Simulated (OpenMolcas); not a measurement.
# A workflow on CHClFNSi (SMILES FC1=N[SiH]1Cl), part 2 of 2

OpenMolcas 26.06. Earlier steps stand in the parts before.

## 5. A structure relaxation at CASSCF(2,2)/6-31G(d) (RICD fitting, Cartesian functions) (run 14)

step14.inp

```
* CHClFNSi CASSCF

&GATEWAY
 Coord
 6
 angstrom
 F        0.158300      -2.281300      -0.638700
 C        0.216600      -1.043700      -0.212100
 N        1.240300      -0.391700       0.161000
 Si      -0.233900       0.593200       0.234800
 Cl      -0.525700       2.070200      -1.116500
 H       -0.813600       0.989400       1.525400
 Basis = 6-31G*
 Group = NoSym
 RICD
>>> COPY $CurrDir/step2.RasOrb $Project.RasOrb
>>> EXPORT MOLCAS_MAXITER=40
>>> Do While

&SEWARD

&RASSCF
 FileOrb = $Project.RasOrb
 Spin = 1
 Nactel = 2 0 0
 Inactive = 26
 Ras2 = 2
 OrbListing = Nothing

&SLAPAF
>>> EndDo
```

Run with:

```bash
$ export MOLCAS_MEM=1860
$ pymolcas step14.inp > step14.log
```

Log:

```text
--- Start Module: gateway ---

                                              &GATEWAY

                       available to each process: 1.9 GB of memory, 1 thread

++    Symmetry information:
      ---------------------

                    Character Table for C1

                             E
                    a        1  x, y, xy, Rz, z, xz, Ry, yz, Rx, I
--

++    Basis set information:
      ----------------------

      Basis set label: F.6-31G**....

      Electronic valence basis set:
      ------------------
      Associated Effective Charge   9.000000 au
      Associated Actual Charge      9.000000 au
      Nuclear Model: Point charge

      Shell  nPrim  nBasis  Cartesian Spherical Contaminant
         s      10       3        X
         p       4       2        X
         d       1       1        X

      Basis set label: C.6-31G**....

      Electronic valence basis set:
      ------------------
      Associated Effective Charge   6.000000 au
      Associated Actual Charge      6.000000 au
      Nuclear Model: Point charge

      Shell  nPrim  nBasis  Cartesian Spherical Contaminant
         s      10       3        X
         p       4       2        X
         d       1       1        X

      Basis set label: N.6-31G**....

      Electronic valence basis set:
      ------------------
      Associated Effective Charge   7.000000 au
      Associated Actual Charge      7.000000 au
      Nuclear Model: Point charge

      Shell  nPrim  nBasis  Cartesian Spherical Contaminant
         s      10       3        X
         p       4       2        X
         d       1       1        X

      Basis set label: SI.6-31G**....

      Electronic valence basis set:
      ------------------
      Associated Effective Charge  14.000000 au
      Associated Actual Charge     14.000000 au
      Nuclear Model: Point charge

      Shell  nPrim  nBasis  Cartesian Spherical Contaminant
         s      16       4        X
         p      10       3        X
         d       1       1        X

      Basis set label: CL.6-31G**....

      Electronic valence basis set:
      ------------------
      Associated Effective Charge  17.000000 au
      Associated Actual Charge     17.000000 au
      Nuclear Model: Point charge

      Shell  nPrim  nBasis  Cartesian Spherical Contaminant
         s      16       4        X
         p      10       3        X
         d       1       1        X

      Basis set label: H.6-31G....

      Electronic valence basis set:
      ------------------
      Associated Effective Charge   1.000000 au
      Associated Actual Charge      1.000000 au
      Nuclear Model: Point charge

      Shell  nPrim  nBasis  Cartesian Spherical Contaminant
         s       4       2        X
--

++    Molecular structure info:
      -------------------------

                    ************************************************
                    **** Cartesian Coordinates / bohr, angstrom ****
                    ************************************************

     Center  Label                x              y              z                     x              y              z
        1      F1               0.299144      -4.311032      -1.206968              0.158300      -2.281300      -0.638700
        2      C2               0.409315      -1.972307      -0.400811              0.216600      -1.043700      -0.212100
        3      N3               2.343827      -0.740206       0.304246              1.240300      -0.391700       0.161000
        4      SI4             -0.442007       1.120986       0.443708             -0.233900       0.593200       0.234800
        5      CL5             -0.993429       3.912111      -2.109879             -0.525700       2.070200      -1.116500
        6      H6              -1.537481       1.869695       2.882588             -0.813600       0.989400       1.525400

                    ***************************************
                    *    InterNuclear Distances / bohr    *
                    ***************************************

               1 F1            2 C2            3 N3            4 SI4           5 CL5           6 H6
    1 F1       0.000000
    2 C2       2.476219        0.000000
    3 N3       4.383526        2.399483        0.000000
    4 SI4      5.725456        3.317592        3.353260        0.000000
    5 CL5      8.372937        6.286094        6.213641        3.822990        0.000000
    6 H6       7.635382        5.415875        5.340785        2.776467        5.421456        0.000000

                    *******************************************
                    *    InterNuclear Distances / angstrom    *
                    *******************************************

               1 F1            2 C2            3 N3            4 SI4           5 CL5           6 H6
    1 F1       0.000000
    2 C2       1.310359        0.000000
    3 N3       2.319662        1.269752        0.000000
    4 SI4      3.029781        1.755594        1.774469        0.000000
    5 CL5      4.430768        3.326458        3.288117        2.023039        0.000000
    6 H6       4.040470        2.865958        2.826222        1.469243        2.868911        0.000000

                    **************************************
                    *    Valence Bond Angles / degree    *
                    **************************************
                          Atom centers                 Phi
                      1 F1       2 C2       3 N3       128.06
--

            Nuclear Potential Energy            257.91614460 au

--- Stop Module: gateway /rc=_RC_ALL_IS_WELL_ ---

>>> COPY step2.RasOrb step14.RasOrb

[... 53 lines left out ...]
      Nuclear repulsion energy =  257.91614460
[... 68 lines left out ...]
                                         RASSCF iterations: Energy and convergence statistics
[... 9 lines left out ...]
      Convergence after 29 iterations
[... 7 lines left out ...]
      Note: transformation to natural orbitals
[... 2 lines left out ...]
      printout of CI-coefficients larger than  0.05 for root  1
      energy=    -940.747933
      conf/sym  11     Coeff  Weight
[... 3 lines left out ...]
      Natural orbitals and occupation numbers for root  1
[... 3 lines left out ...]
      *                                                    Final results                                                     *
[... 2 lines left out ...]
++    Final optimization conditions:
[... 3 lines left out ...]
      RASSCF energy for state  1                   -940.74793308
[... 9 lines left out ...]
      Final state energy(ies):
[... 2 lines left out ...]
::    RASSCF root number  1 Total energy:   -940.74793308
      Von Neumann Entropy (Root   1) =  0.20781
[... 28 lines left out ...]
      Dipole Moment (debye):
[... 12 lines left out ...]
      Natural orbitals for root   1 are written to the RASORB.1 file
      Spin density orbitals for root   1 are written to the SPDORB.1 file
[... 79 lines left out ...]
 Convergence test a la Schlegel.
 Convergence criterion on gradient/para.<=: 3.0E-04
 Convergence criterion on step/parameter<=: 3.0E-04
 Convergence criterion on energy change <=: 0.0E+00
[... 17 lines left out ...]
  force constant weighted redundant internal coordinates.
[... 16 lines left out ...]
Iter      Energy       Change     Norm      Max    Element    Max     Element     Final Energy Update Update   Index
[... 4 lines left out ...]
       +  Value      Threshold Converged? +  Value      Threshold Converged? +
[... 6 lines left out ...]
 Convergence not reached yet!
[... 91 lines left out ...]
Iter      Energy       Change     Norm      Max    Element    Max     Element     Final Energy Update Update   Index
[... 5 lines left out ...]
       +  Value      Threshold Converged? +  Value      Threshold Converged? +
[... 6 lines left out ...]
 Convergence not reached yet!
[... 56 lines left out ...]
Iter      Energy       Change     Norm      Max    Element    Max     Element     Final Energy Update Update   Index
[... 6 lines left out ...]
       +  Value      Threshold Converged? +  Value      Threshold Converged? +
[... 6 lines left out ...]
 Convergence not reached yet!
[... 55 lines left out ...]
Iter      Energy       Change     Norm      Max    Element    Max     Element     Final Energy Update Update   Index
[... 7 lines left out ...]
       +  Value      Threshold Converged? +  Value      Threshold Converged? +
[... 6 lines left out ...]
 Convergence not reached yet!
[... 55 lines left out ...]
Iter      Energy       Change     Norm      Max    Element    Max     Element     Final Energy Update Update   Index
[... 8 lines left out ...]
       +  Value      Threshold Converged? +  Value      Threshold Converged? +
[... 6 lines left out ...]
 Geometry is converged in   5 iterations to a Minimum Structure
[... 7 lines left out ...]
  Geometrical information of the final structure
[... 2 lines left out ...]
  NOTE: on convergence the final predicted structure will be printed here.
[... 3 lines left out ...]
 * Nuclear coordinates of the final structure / bohr     *
[... 10 lines left out ...]
 * Nuclear coordinates of the final structure / angstrom *
[... 92 lines left out ...]
      Nuclear repulsion energy =  258.31816070
[... 4 lines left out ...]
      Number of closed shell electrons          52
      Number of electrons in active shells       2
      Max number of holes in RAS1 space          0
      Max nr of electrons in RAS3 space          0
      Number of inactive orbitals               26
      Number of active orbitals                  2
      Number of secondary orbitals              57
      Spin quantum number                      0.0
      State symmetry                             1
--

++    Orbital specifications:
      -----------------------

      Symmetry species                           1
                                                 a
      Frozen orbitals                            0
      Inactive orbitals                         26
      Active orbitals                            2
      RAS1 orbitals                              0
      RAS2 orbitals                              2
      RAS3 orbitals                              0
      Secondary orbitals                        57
      Deleted orbitals                           0
      Number of basis functions                 85
--

++    CI expansion specifications:
      ----------------------------

      Number of CSFs                             3
      Number of spin combinations                3
      Number of determinants                     4
      Number of root(s) required                 1
      Root chosen for geometry opt.              1
      CI root used                               1

      highest root included in the CI            1
      max. size of the explicit Hamiltonian      3
--

++    Optimization specifications:
      ----------------------------

      RASSCF algorithm: LK RI/DF
      Maximum number of macro iterations       200
      Maximum number of SX iterations          100
      Threshold for RASSCF energy            1.000E-08
      Threshold for max MO rotation          1.000E-01
      Threshold for max BLB element          1.000E-04
      Level shift parameter                  5.000E-01
      Make Quasi-Newton update
--
      Starting CI array(s) will be read from file

      File JOBOLD not found -- use JOBIPH.
      The MO-coefficients are taken from the file:
      JOBIPH
      Title:(No title given)

      Total molecular charge    0.00

      ************************************************************************************************************************
      *                                            Wave function control section                                             *
      ************************************************************************************************************************

                                         RASSCF iterations: Energy and convergence statistics
                                         ----------------------------------------------------

          iter iter root      energy       change     param      element    value   shift minimum  type update hh:mm:ss
 Nr of preliminary CI iterations:   1
        1   1    5    1  -940.74822638    0.00E+00  -2.96E-05   17  76 1  8.48E-05   0.00   0.00    SX    NO    0:00:00
        2   1    4    1  -940.74822647   -9.28E-08* -1.83E-05   20  37 1  2.26E-05   0.00   0.00    SX    NO    0:00:00
        3   1    4    1  -940.74822648   -8.10E-09   1.60E-05   23  50 1  1.14E-05   0.00   0.00    SX    NO    0:00:00
        4   1    4    1  -940.74822648   -1.23E-09  -1.42E-05   19  63 1  8.19E-06   0.00   0.00    SX    NO    0:00:00
      Convergence after  4 iterations
        5   1    4    1  -940.74822648   -1.79E-10  -1.42E-05   19  63 1 -4.99E-06   0.00   0.00    SX    NO    0:00:00

      ************************************************************************************************************************
                                                      Wave function printout:
                       occupation of active orbitals, and spin coupling of open shells (u,d: Spin up or down)
      ************************************************************************************************************************

      Note: transformation to natural orbitals
      has been made, which may change the order of the CSFs.

      printout of CI-coefficients larger than  0.05 for root  1
      energy=    -940.748226
      conf/sym  11     Coeff  Weight
             1  20   0.98357 0.96742
             3  02  -0.18050 0.03258

      Natural orbitals and occupation numbers for root  1
      sym 1:   1.934838   0.065162

      ************************************************************************************************************************
      *                                                    Final results                                                     *
      ************************************************************************************************************************

++    Final optimization conditions:
      ------------------------------

      Average CI energy                            -940.74822648
      RASSCF energy for state  1                   -940.74822648
      Super-CI energy                                -0.00000000
      RASSCF energy change                           -0.00000000
      Max change in MO coefficients               2.240E-05
      Max non-diagonal density matrix element    -1.424E-05
      Maximum BLB matrix element                 -4.987E-06
      (orbital pair  19,  63 in symmetry   1)
      Norm of electronic gradient            2.137E-05
--

      Final state energy(ies):
      ------------------------

::    RASSCF root number  1 Total energy:   -940.74822648
      Von Neumann Entropy (Root   1) =  0.20718

      Mulliken population analysis for root number:  1
      -----------------------------------------------

++    Molecular charges:
      ------------------

      Mulliken charges per centre
      ---------------------------

                F1      C2      N3      SI4     CL5     H6
      Total    9.3188  5.5839  7.4901 13.2406 17.2858  1.0808

      N-E     -0.3188  0.4161 -0.4901  0.7594 -0.2858 -0.0808

      Total electronic charge=   54.000000

      Total            charge=   -0.000000
--

      Expectation values of various properties for root number:  1
      -----------------------------------------------------------

++    Molecular properties:
      ---------------------

      Charge (e):
                      =   -0.0000
      Dipole Moment (debye):
      Origin of the operator (angstrom)=   -0.0255    0.2637   -0.3955
                   X= -2.0475E+00               Y=  1.0219E+00               Z=  1.3280E+00           Total=  2.6458E+00
      Quadrupole Moment (debye*angstrom):
      Origin of the operator (angstrom)=   -0.0255    0.2637   -0.3955
                  XX= -4.4552E+01              XY=  2.1490E+00              XZ= -1.8174E+00              YY= -4.5545E+01
                  YZ=  1.3510E+00              ZZ= -3.9978E+01
      In traceless form (debye*angstrom)
                  XX= -1.7908E+00              XY=  3.2234E+00              XZ= -2.7261E+00              YY= -3.2795E+00
                  YZ=  2.0265E+00              ZZ=  5.0703E+00
--

      Average orbitals are written to the RASORB file
      Natural orbitals for root   1 are written to the RASORB.1 file
      Spin density orbitals for root   1 are written to the SPDORB.1 file

--- Stop Module: last_energy /rc=_RC_ALL_IS_WELL_ ---
--- Module last_energy spent 1 second ---

>>> END DO

.##################.
.# Happy landing! #.
.##################.

    Timing: Wall=15.86 User=14.42 System=1.37
```

Run time: 16 s. Hardware: 1 thread of Intel Xeon 6975P-C (Granite Rapids), shared host; peak memory 0.083 GiB.

Steps, from the record of the run:

| step | energy from the first frame kept (eV) | largest force (eV/Å) |
| --- | --- | --- |
| 0 | 0.0000 | 0.5982 |
| 1 | -0.0055 | 0.4264 |
| 2 | -0.0073 | 0.2311 |
| 3 | -0.0079 | 0.1068 |
| 4 | -0.0080 | 0.0133 |

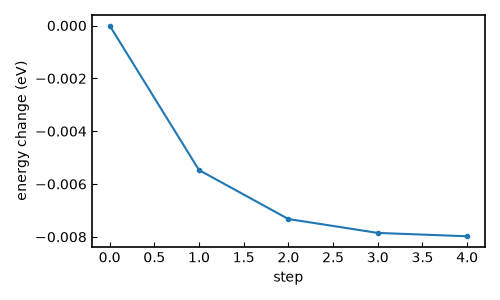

Energy along the run.

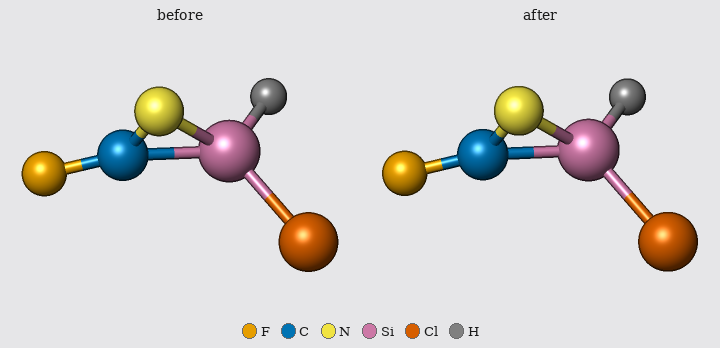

Before and after, at one scale.

After the run. Bond lengths: F1–C2 1.303 Å, C2–N3 1.271 Å, C2–Si4 1.744 Å, N3–Si4 1.765 Å, Si4–Cl5 2.033 Å, Si4–H6 1.455 Å. Angles: F1–C2–N3 128.3°, F1–C2–Si4 162.0°, N3–C2–Si4 69.7°, C2–N3–Si4 67.9°, C2–Si4–N3 42.5°, C2–Si4–Cl5 123.1°, N3–Si4–Cl5 120.0°, C2–Si4–H6 125.4°, N3–Si4–H6 121.7°, Cl5–Si4–H6 109.0°.

## 6. The series

| run | level | starting guess | task | partner | energy (Eh) | dipole moment (D) of the reference | wall time |
| --- | --- | --- | --- | --- | --- | --- | --- |
| 1 | HF/6-31G* (RICD fitting, Cartesian functions) | – | energy | base | -940.721687 | 2.73 | 2 s |
| 2 | CASSCF(2,2)/6-31G* (RICD fitting, Cartesian functions, 3 states averaged) | orbitals of step 1 | excited | base | -940.715824 | 2.54 | 4.2 s |
| 3 | CASPT2(2,2)/6-31G* (RICD fitting, Cartesian functions, ipea shift 0.25 Eh, pt2 variant SS, 3 states averaged) | orbitals of step 2 | excited | base | -941.390528 | 2.54 | 4.2 s |
| 4 | CASPT2(2,2)/6-31G* (RICD fitting, Cartesian functions, ipea shift 0.25 Eh, pt2 variant XMS, real shift 0.1 Eh, 3 states averaged) | orbitals of step 2 | excited | base | -941.413868 | 2.54 | 3.9 s |
| 5 | PC-NEVPT2(2,2)/6-31G* (RICD fitting, Cartesian functions, pt2 variant PC-NEVPT2) | orbitals of step 2 | energy | triplet | crashed | – | 3.6 s |
| 6 | CASSCF(2,2)/6-31G* (RICD fitting, Cartesian functions, 3 states averaged) | orbitals of step 2 | excited | base | -940.715823 | 2.54 | 2.5 s |
| 7 | SC-NEVPT2(2,2)/6-31G* (RICD fitting, Cartesian functions, pt2 variant QD-SC-NEVPT2, 3 states averaged) | orbitals of step 2 | excited | base | -941.396220 | 2.54 | 3.3 s |
| 8 | CASPT2(1,2)/6-31G* (RICD fitting, Cartesian functions, ipea shift 0.25 Eh, pt2 variant RMS, 2 states averaged) | orbitals of step 2 | excited | cation | -941.041072 | – | 4.8 s |
| 9 | MC-PDFT[tOreLYP](2,2)/6-31G* (RICD fitting, Cartesian functions, 3 states averaged) | orbitals of step 2 | excited | base | -942.817018 | 2.54 | 3.6 s |
| 10 | CASPT2(2,2)/6-31G* (RICD fitting, Cartesian functions, ipea shift 0.25 Eh, pt2 variant RMS, 3 states averaged) | orbitals of step 2 | excited | base | -941.387763 | 2.54 | 4.2 s |
| 11 | CASPT2[IPEA 0](2,2)/6-31G* (RICD fitting, Cartesian functions, fock type G1, ipea shift 0 Eh, pt2 variant MS, 3 states averaged) | orbitals of step 2 | excited | base | -941.394047 | 2.54 | 4.5 s |
| 12 | MC-PDFT[tBLYP](2,2)/6-31G* (RICD fitting, Cartesian functions, hybrid share 0.25, 3 states averaged) | orbitals of step 2 | excited | base | -942.323644 | – | 3.6 s |
| 13 | CASSCF(2,2)/6-31G* (RICD fitting, Cartesian functions, root 3, 3 states averaged) | orbitals of step 2 | gradient | base | -940.288877 | – | 4.5 s |
| 14 | CASSCF(2,2)/6-31G* (RICD fitting, Cartesian functions) | orbitals of step 2 | optimise | base | -940.748226 | 2.65 | 16 s |

## 7. Outcome

This closing draws on all 2 parts.

```
                                                  quantity          value
       run 14, CASSCF(2,2)/6-31G*: total energy at the end  -940.74823 Eh
run 14, CASSCF(2,2)/6-31G*: dipole moment (CASSCF density)         2.65 D
```

All runs together took 65 s, the longest 16 s. 1 of the 14 runs did not end normally.
